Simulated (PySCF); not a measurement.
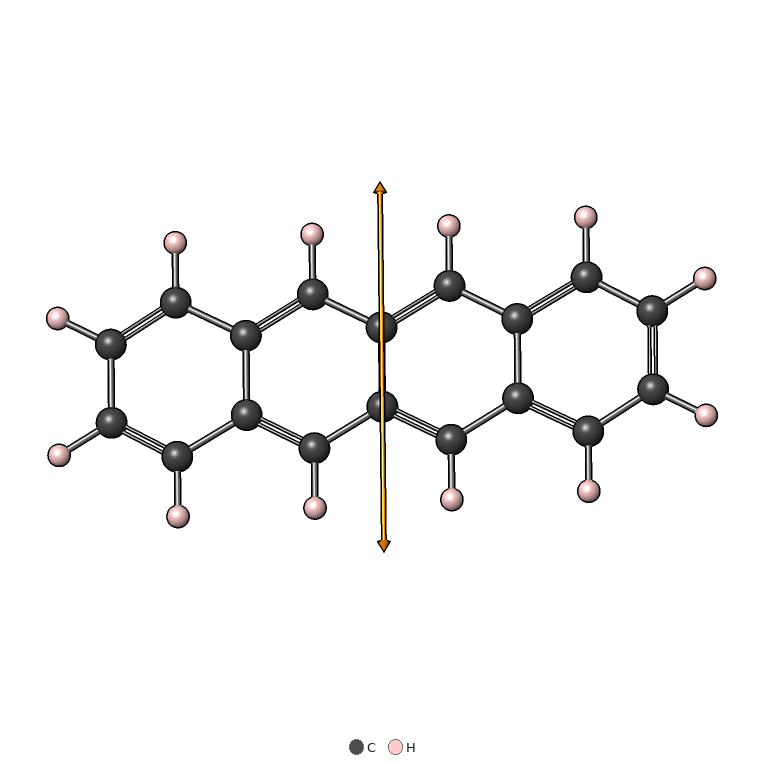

The double arrow shows the direction of the transition dipole to excited singlet state 1 (its length means nothing). The geometry was computed by an optimisation with PBE0-D3(BJ)/def2-SVP. No frequency run is at hand to confirm it as a minimum. Level of theory: TDA PBE0/def2-TZVP, vertical, gas phase, core orbitals frozen in the response, virtual orbitals cut by energy (PySCF 2.14.0).

Question. Where does the transition lie, and how strong is it?

Answer. 2.71 eV (457 nm), oscillator strength 0.084, mainly HOMO → LUMO (weight 0.94); transition dipole 2.86 D.

Cost: the PySCF run behind this (30 atoms in its input) needed 1.9 min (wall time) on 2 threads of Arm Neoverse V2, with a peak memory of 1.6 GiB. The host was shared, so the time is rough.
